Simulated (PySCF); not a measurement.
**GaCl: excited-state calculation**

GaCl, computed with TDDFT CAM-B3LYP/def2-TZVPD, vertical, gas phase, core orbitals frozen in the response (PySCF 2.14.0).

The geometry comes from this level: PBE0-D3(BJ)/def2-TZVPD.

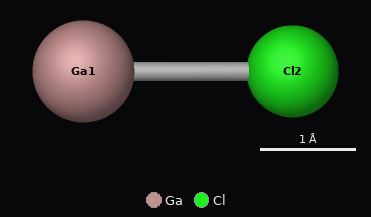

The input geometry (ball-and-stick view, seen on its broad side; atoms are numbered from 1 in the order of the input). Sticks mark near contacts.

**Input file**
```
{"job": {"kind": "uv", "xc": "CAM-B3LYP", "basis": "def2-TZVPD", "nstates": 6, "ntriplets": 2}, "charge": 0, "multiplicity": 1, "parts": [{"atoms": "0-0", "charge": 1, "multiplicity": 1}, {"atoms": "1-1", "charge": -1, "multiplicity": 1}]}
Ga    -0.161402     0.085558    -0.025835
Cl    -2.029718     1.238717    -0.337357
```

The first line tells a small driver script what to run in PySCF; the rest is the geometry in Å.

Hardware: 1 CPU thread, shared host.

Launched with:
```bash
OMP_NUM_THREADS=1 python <driver script> task.json out
```

**Output**
```
coarse grid: 13736 points
cycle   1  E = -2385.1980992176  dE = -5.237e-01  |g| = 7.116e-01  |ddm| = 9.894e-01
cycle   2  E = -2385.1711488533  dE =  2.695e-02  |g| = 9.148e-01  |ddm| = 9.811e-01
cycle   3  E = -2385.2673186303  dE = -9.617e-02  |g| = 1.915e-02  |ddm| = 5.009e-01
cycle   4  E = -2385.2674058892  dE = -8.726e-05  |g| = 4.961e-03  |ddm| = 2.794e-02
cycle   5  E = -2385.2674150385  dE = -9.149e-06  |g| = 3.531e-03  |ddm| = 1.262e-02
cycle   6  E = -2385.2674176556  dE = -2.617e-06  |g| = 4.883e-04  |ddm| = 3.717e-03
final grid: 25040 points
cycle   7  E = -2385.2673450139  dE = -1.276e-07  |g| = 3.591e-04  |ddm| = 1.496e-03
cycle   8  E = -2385.2673450276  dE = -1.370e-08  |g| = 3.531e-04  |ddm| = 6.033e-04
cycle   9  E = -2385.2673450532  dE = -2.559e-08  |g| = 3.714e-05  |ddm| = 2.861e-04
cycle  10  E = -2385.2673450539  dE = -6.407e-10  |g| = 2.958e-05  |ddm| = 6.767e-05
```

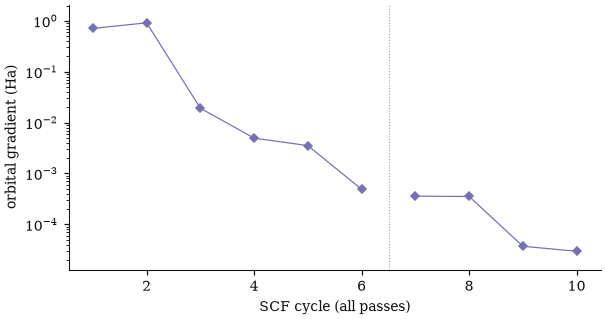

Convergence of the self-consistent field: orbital gradient against the SCF cycle. The dotted line marks the change from a coarse to the final integration grid. The first 6 cycles use a coarse grid, the final grid takes over at cycle 7, and the field converges after 10 cycles in all.

```
converged SCF energy = -2385.2673450539

Static polarisability (au): isotropic 48.558, principal 41.593 41.593 62.487

Singlet excitations
state   eV       nm        f      main configurations
  1   4.8895    253.6   0.10810   H->L 0.92
  2   4.8895    253.6   0.10810   H->L+1 0.92
  3   5.9375    208.8   0.00000   H-1->L 0.48, H-2->L+1 0.48
  4   6.0069    206.4   0.00000   H-2->L+1 0.33, H-1->L 0.33, H-1->L+1 0.16
  5   6.0069    206.4   0.00000   H-2->L 0.33, H-1->L+1 0.33, H-2->L+1 0.16
  6   6.5186    190.2   0.01252   H-2->L 0.34, H-1->L+1 0.34, H->L+3 0.27

Triplet excitations (Tamm-Dancoff, eV): 3.5407 3.5407
```

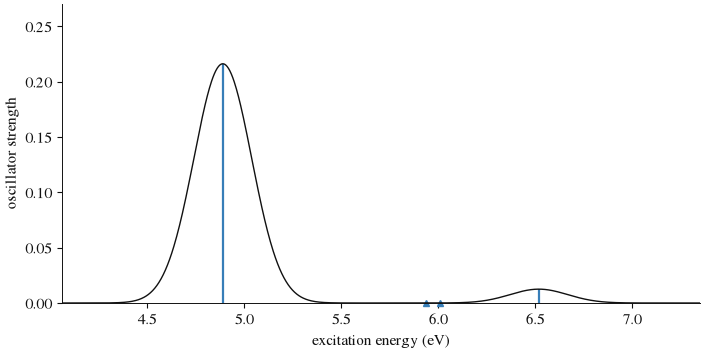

Computed excitations as sticks (degenerate states added up, dark ones marked on the axis), with a Gaussian envelope of 0.35 eV full width at half maximum, scaled to the tallest. Of the 6 states the lowest lies at 4.89 eV (f = 0.108); the strongest line is at 4.89 eV, or 254 nm (f = 0.216, summed over 2 states that lie within 0.004 eV).

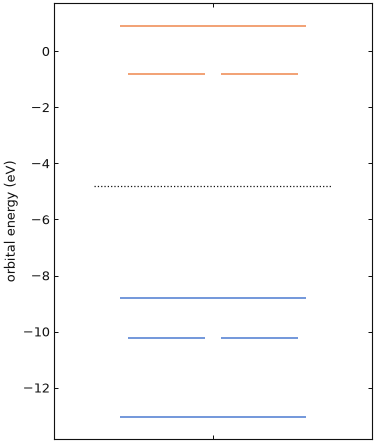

Orbital energies near the frontier; the dotted line parts filled from empty levels, and levels within 0.02 eV of each other stand side by side. Highest filled −8.80 eV, lowest empty −0.83 eV, 7.97 eV apart.

**Key numbers**

| quantity | value |
| --- | --- |
| outcome | converged |
| total energy | −2385.267345 hartree |
| HOMO | −8.80 eV |
| LUMO | −0.83 eV |
| dipole moment | 2.55 D |
| mean polarisability | 48.56 a.u. |
| lowest singlet excitation | 4.89 eV |
| wall time | 4.8 s |
| peak memory | 0.44 GiB |

**Notes**

Spin–orbit coupling is left out, which matters for the heavy atoms.

Hardware: one thread of Arm Neoverse N1. The machine was shared with other jobs.
